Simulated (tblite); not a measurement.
Geometry relaxation, with input and output: C₄H₁₀F₂OSi₂ (part 1 of 2)

- system: C₄H₁₀F₂OSi₂
- method: GFN2-xTB geometry optimisation, gas phase (tblite 0.8.0)

It belongs to a series of runs on one base structure; here: H on Si replaced by F.

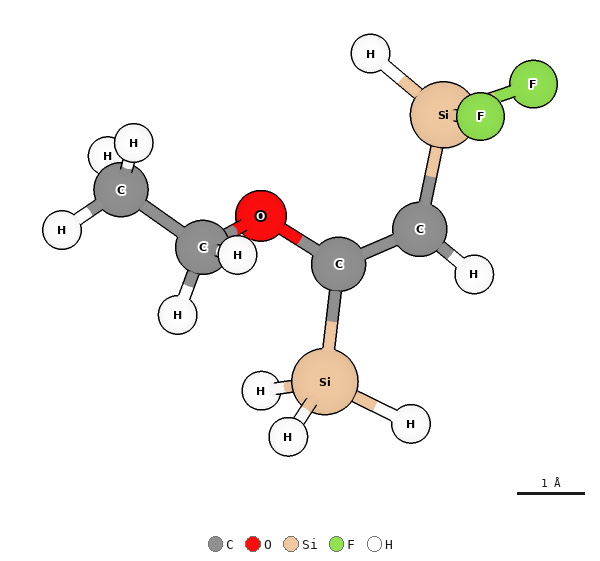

**Figure 1.** The input geometry (ball-and-stick view, seen at a tilt). Bond lengths as drawn: C–C 1.33 to 1.52 Å, C–H 1.09 to 1.12 Å, C–O 1.40 to 1.41 Å, C–Si 1.82 to 1.83 Å, F–Si 1.70 Å and H–Si 1.45 to 1.50 Å.

## Results in brief

| quantity | value |
| --- | --- |
| outcome | converged |
| total energy | −836.8677 eV |
| hardware | 1 CPU thread, shared host |
| wall time | 1.1 s |
| peak memory | 0.18 GiB |

## Input file
```
{"job": {"kind": "relax", "xc": "GFN2-xTB", "basis": "xTB"}, "charge": 0, "multiplicity": 1}
C      2.575100    -1.292600    -0.070800
C      1.543100    -0.233400     0.259200
O      0.369900    -0.325000    -0.518500
C     -0.652100     0.609700    -0.303600
Si    -0.209400     2.380900    -0.469500
C     -1.891900     0.263600     0.034700
Si    -2.469400    -1.444000     0.249100
F     -2.592100    -1.716500     1.923100
F     -4.072300    -1.472700    -0.315500
H      3.614200    -0.912100     0.073100
H      2.420200    -1.577900    -1.136300
H      2.456200    -2.134900     0.637200
H      2.042800     0.747900     0.092500
H      1.315100    -0.278700     1.352500
H      0.437200     2.641500    -1.793500
H     -1.392400     3.266500    -0.321900
H      0.750200     2.842600     0.545200
H     -2.582600     1.087400     0.185600
H     -1.671700    -2.443100    -0.430100
```

The first line tells a small driver script what to run in tblite; the rest is the geometry in Å.

Run as:
```bash
OMP_NUM_THREADS=1 python <driver script> task.json out
```

## Output
```
step      E/eV     max force
  0    -836.11642    2.524
  1    -836.41448    1.254
  2    -836.52647    0.951
  3    -836.56211    0.831
  4    -836.62690    0.668
  5    -836.64711    0.556
  6    -836.66896    0.286
  7    -836.67842    0.281
  8    -836.69192    0.266
  9    -836.69986    0.231
 10    -836.70688    0.158
 11    -836.71374    0.207
 12    -836.72143    0.220
 13    -836.72843    0.181
 14    -836.73465    0.181
 15    -836.74124    0.207
 16    -836.74915    0.235
 17    -836.75715    0.202
 18    -836.76368    0.208
 19    -836.76930    0.204
 20    -836.77542    0.197
 21    -836.78235    0.207
 22    -836.78939    0.201
 23    -836.79587    0.168
 24    -836.80227    0.210
 25    -836.80941    0.238
 26    -836.81665    0.206
 27    -836.82244    0.192
 28    -836.82671    0.131
 29    -836.83019    0.137
 30    -836.83310    0.118
 31    -836.83521    0.123
 32    -836.83664    0.139
 33    -836.83812    0.095
 34    -836.83960    0.058
 35    -836.84032    0.064
 36    -836.84120    0.068
 37    -836.84183    0.075
 38    -836.84236    0.048
 39    -836.84268    0.046
 40    -836.84295    0.042
 41    -836.84328    0.051
 42    -836.84372    0.062
 43    -836.84413    0.046
 44    -836.84445    0.047
 45    -836.84474    0.049
 46    -836.84510    0.058
 47    -836.84551    0.050
 48    -836.84584    0.034
 49    -836.84605    0.034
 50    -836.84624    0.032
 51    -836.84650    0.044
 52    -836.84684    0.050
 53    -836.84721    0.043
 54    -836.84754    0.042
 55    -836.84785    0.054
 56    -836.84823    0.067
 57    -836.84875    0.070
 58    -836.84945    0.065
 59    -836.85028    0.073
 60    -836.85114    0.067
 61    -836.85189    0.059
 62    -836.85249    0.058
 63    -836.85299    0.042
 64    -836.85343    0.042
 65    -836.85380    0.036
 66    -836.85408    0.037
 67    -836.85433    0.039
 68    -836.85464    0.049
 69    -836.85496    0.047
 70    -836.85522    0.029
 71    -836.85539    0.026
 72    -836.85553    0.037
 73    -836.85568    0.040
 74    -836.85596    0.031
 75    -836.85619    0.029
 76    -836.85646    0.034
 77    -836.85677    0.035
 78    -836.85714    0.043
 79    -836.85748    0.032
 80    -836.85774    0.031
 81    -836.85793    0.039
 82    -836.85812    0.033
 83    -836.85834    0.034
 84    -836.85868    0.035
 85    -836.85898    0.035
 86    -836.85933    0.047
 87    -836.85962    0.036
 88    -836.85990    0.059
 89    -836.86012    0.030
 90    -836.86034    0.023
 91    -836.86046    0.022
 92    -836.86072    0.029
 93    -836.86087    0.027
 94    -836.86102    0.029
 95    -836.86120    0.031
 96    -836.86147    0.039
 97    -836.86183    0.042
 98    -836.86225    0.048
 99    -836.86263    0.036
100    -836.86295    0.036
101    -836.86327    0.052
102    -836.86372    0.064
103    -836.86427    0.090
104    -836.86477    0.041
105    -836.86518    0.065
106    -836.86558    0.043
107    -836.86587    0.037
108    -836.86614    0.037
109    -836.86639    0.031
110    -836.86658    0.045
111    -836.86673    0.046
112    -836.86689    0.025
113    -836.86699    0.021
114    -836.86705    0.019
115    -836.86716    0.021
116    -836.86736    0.024
117    -836.86747    0.026
118    -836.86755    0.016
119    -836.86758    0.012
120    -836.86760    0.011
121    -836.86763    0.011
122    -836.86765    0.012
123    -836.86767    0.010
124    -836.86769    0.012
125    -836.86771    0.010
126    -836.86773    0.009
```

## Trajectory as extended XYZ (Å, eV, eV/Å), 12 of the 127 frames kept, from step=0 to step=126
```
19
Properties=species:S:1:pos:R:3:forces:R:3 step=0 energy=-836.11642
C     2.5751   -1.2926   -0.0708    0.2650  -0.5980  -0.2430
C     1.5431   -0.2334    0.2592    0.4120   1.3450   0.7930
O     0.3699   -0.3250   -0.5185   -0.8020  -0.5060   0.0270
C    -0.6521    0.6097   -0.3036    0.9810  -0.8380   0.4430
Si   -0.2094    2.3809   -0.4695    0.5750   2.2040  -0.5820
C    -1.8919    0.2636    0.0347    0.0980   0.7460  -0.0460
Si   -2.4694   -1.4440    0.2491   -1.9150  -1.2720   1.0410
F    -2.5921   -1.7165    1.9231    0.0470   0.1430  -1.9970
F    -4.0723   -1.4727   -0.3155    1.8660  -0.1250   0.7810
H     3.6142   -0.9121    0.0731   -0.8990  -0.1690  -0.2340
H     2.4202   -1.5779   -1.1363    0.3030  -0.1010   0.9090
H     2.4562   -2.1349    0.6372    0.0210   0.1440  -0.8260
H     2.0428    0.7479    0.0925   -0.4170  -0.0890  -0.0290
H     1.3151   -0.2787    1.3525   -0.1780   0.0450  -0.5300
H     0.4372    2.6415   -1.7935   -0.2350  -0.1900   0.4050
H    -1.3924    3.2665   -0.3219    0.2250  -0.3840  -0.0700
H     0.7502    2.8426    0.5452   -0.0300  -0.1000   0.0380
H    -2.5826    1.0874    0.1856    0.0070  -0.1550  -0.1480
H    -1.6717   -2.4431   -0.4301   -0.3230  -0.0990   0.2680
19
Properties=species:S:1:pos:R:3:forces:R:3 step=11 energy=-836.71374
C     2.5402   -1.2929   -0.0809   -0.0620   0.0320   0.0280
C     1.5451   -0.1972    0.2863   -0.0580   0.1610  -0.0150
O     0.3302   -0.3600   -0.4220   -0.1610  -0.0100   0.1300
C    -0.5919    0.6492   -0.2311   -0.0170  -0.0900   0.0340
Si   -0.1231    2.4821   -0.4684   -0.0480  -0.1900   0.0630
C    -1.8571    0.2971    0.0319    0.0240   0.0070  -0.0710
Si   -2.4432   -1.4668    0.2345   -0.0650   0.1320   0.0400
F    -2.6306   -1.7862    1.7988    0.0960  -0.0340   0.0180
F    -3.9805   -1.5311   -0.2269    0.0180  -0.0030  -0.0700
H     3.5505   -0.9176    0.0656   -0.0190  -0.0760  -0.0080
H     2.4160   -1.5878   -1.1212   -0.0190   0.1070   0.0560
H     2.3984   -2.1688    0.5456   -0.0420  -0.0280  -0.0490
H     1.9564    0.7906    0.0429    0.1270   0.0280  -0.0420
H     1.3274   -0.2096    1.3668    0.0890  -0.0240  -0.0680
H     0.4515    2.6448   -1.8017    0.0990   0.0120  -0.0040
H    -1.3741    3.2223   -0.3520   -0.0090   0.0640   0.0000
H     0.8005    2.9095    0.5851    0.0360   0.0740  -0.0190
H    -2.5799    1.1020    0.1126    0.0120  -0.1590  -0.0430
H    -1.7458   -2.5701   -0.3735   -0.0030  -0.0020   0.0170
19
Properties=species:S:1:pos:R:3:forces:R:3 step=23 energy=-836.79587
C     2.4839   -1.2776   -0.1042   -0.0290  -0.0320   0.0100
C     1.5795   -0.1300    0.3226    0.0440   0.0390  -0.0680
O     0.2848   -0.3698   -0.1860    0.0030  -0.0540   0.1490
C    -0.6275    0.6471   -0.1298    0.0860   0.0410  -0.0610
Si   -0.1024    2.4614   -0.4277    0.0090   0.0040   0.0130
C    -1.9075    0.2703   -0.0001    0.0320   0.1190  -0.0730
Si   -2.4475   -1.4954    0.2285    0.0270  -0.0300   0.0180
F    -2.5358   -1.8393    1.7952   -0.0730   0.0170   0.0610
F    -3.9780   -1.5656   -0.2539   -0.0320  -0.0260   0.0670
H     3.5233   -1.0356    0.1051   -0.0670  -0.0290   0.0300
H     2.3661   -1.4594   -1.1699    0.0260   0.0930  -0.0110
H     2.2113   -2.1914    0.4134   -0.0020  -0.0180   0.0840
H     1.9620    0.8122   -0.0842    0.0810   0.1010  -0.0430
H     1.5355   -0.0317    1.4203    0.0410  -0.0840  -0.1230
H     0.5880    2.5795   -1.7245   -0.1280  -0.0780   0.0760
H    -1.3366    3.2447   -0.3816    0.0540  -0.0330  -0.0450
H     0.8361    2.9889    0.5768   -0.1010  -0.1050   0.0360
H    -2.6723    1.0270   -0.0610   -0.0440   0.1100  -0.0060
H    -1.7727   -2.6263   -0.3464    0.0710  -0.0340  -0.1140
19
Properties=species:S:1:pos:R:3:forces:R:3 step=34 energy=-836.83960
C     2.4575   -1.2732   -0.1223    0.0010  -0.0340   0.0130
C     1.6187   -0.0862    0.3250    0.0290  -0.0230  -0.0070
O     0.2727   -0.3634    0.0026    0.0480   0.0100   0.0310
C    -0.6343    0.6496   -0.0813   -0.0350  -0.0380  -0.0200
Si   -0.1118    2.4458   -0.3971    0.0140   0.0220  -0.0060
C    -1.9235    0.2764   -0.0467   -0.0280  -0.0250   0.0410
Si   -2.4421   -1.4922    0.2243   -0.0120  -0.0100  -0.0120
F    -2.5276   -1.8297    1.7934    0.0290  -0.0030  -0.0080
F    -3.9870   -1.6132   -0.1987   -0.0280  -0.0040   0.0000
H     3.4979   -1.1216    0.1535   -0.0310  -0.0060  -0.0180
H     2.3814   -1.3920   -1.2004    0.0290  -0.0040   0.0150
H     2.0882   -2.1792    0.3498    0.0150  -0.0140   0.0130
H     1.9685    0.8232   -0.1799   -0.0560   0.0100   0.0060
H     1.7116    0.0596    1.4119   -0.0070   0.0210  -0.0460
H     0.5871    2.4819   -1.6874    0.0010   0.0440   0.0010
H    -1.3239    3.2567   -0.4314    0.0020  -0.0140  -0.0100
H     0.7885    2.9298    0.6544   -0.0150   0.0110   0.0170
H    -2.6860    1.0291   -0.1778    0.0480   0.0230  -0.0220
H    -1.7457   -2.5923   -0.3995   -0.0040   0.0340   0.0110
19
Properties=species:S:1:pos:R:3:forces:R:3 step=46 energy=-836.84510
C     2.4594   -1.2806   -0.1213   -0.0110  -0.0230   0.0060
C     1.6241   -0.0886    0.3188   -0.0140   0.0220  -0.0130
O     0.2687   -0.3755    0.0499   -0.0220   0.0220  -0.0070
C    -0.6321    0.6386   -0.0777    0.0170   0.0080  -0.0220
Si   -0.1136    2.4405   -0.3935   -0.0140  -0.0270   0.0180
C    -1.9262    0.2788   -0.0522    0.0140   0.0000   0.0050
Si   -2.4533   -1.4849    0.2250   -0.0160  -0.0020   0.0040
F    -2.5052   -1.8375    1.7917    0.0110   0.0060  -0.0060
F    -4.0031   -1.6215   -0.1757    0.0010   0.0140   0.0100
H     3.4973   -1.1395    0.1639    0.0130   0.0330  -0.0080
H     2.3964   -1.4064   -1.1988    0.0010   0.0060  -0.0030
H     2.0826   -2.1816    0.3519   -0.0200  -0.0450   0.0310
H     1.9392    0.8137   -0.2183    0.0270   0.0130  -0.0160
H     1.7488    0.0898    1.3964    0.0090  -0.0010   0.0010
H     0.6006    2.5201   -1.6722    0.0150   0.0000  -0.0080
H    -1.3335    3.2374   -0.4459   -0.0190  -0.0050  -0.0040
H     0.7561    2.9271    0.6801    0.0150   0.0130   0.0290
H    -2.6679    1.0458   -0.2127   -0.0050  -0.0220  -0.0040
H    -1.7481   -2.5667   -0.4166   -0.0010  -0.0140  -0.0130
19
Properties=species:S:1:pos:R:3:forces:R:3 step=57 energy=-836.84875
C     2.4582   -1.2939   -0.1104    0.0090  -0.0100   0.0070
C     1.6309   -0.0862    0.2994   -0.0250   0.0070  -0.0210
O     0.2732   -0.3732    0.0493   -0.0500  -0.0080  -0.0060
C    -0.6290    0.6374   -0.0863    0.0180   0.0320  -0.0270
Si   -0.1172    2.4454   -0.3754   -0.0190  -0.0080  -0.0050
C    -1.9233    0.2762   -0.0686    0.0200  -0.0120  -0.0070
Si   -2.4560   -1.4831    0.2193   -0.0020  -0.0040   0.0000
F    -2.4640   -1.8386    1.7859    0.0130  -0.0040  -0.0090
F    -4.0200   -1.5936   -0.1310    0.0050  -0.0050   0.0040
H     3.4948   -1.1315    0.1647    0.0640  -0.0160  -0.0220
H     2.3889   -1.4526   -1.1830    0.0030   0.0100  -0.0090
H     2.0922   -2.1838    0.3912   -0.0320  -0.0200   0.0480
H     1.9527    0.7944   -0.2682   -0.0040   0.0460  -0.0260
H     1.7684    0.1246    1.3684   -0.0040   0.0030   0.0340
H     0.6272    2.5625   -1.6364   -0.0010  -0.0140   0.0270
H    -1.3613    3.2035   -0.4591    0.0230   0.0250   0.0100
H     0.7209    2.9324    0.7264   -0.0220  -0.0100  -0.0130
H    -2.6693    1.0358   -0.2441    0.0240   0.0010   0.0160
H    -1.7771   -2.5662   -0.4496   -0.0200  -0.0140  -0.0010
```

Hardware: one thread of Arm Neoverse V1. The machine was shared with other jobs.
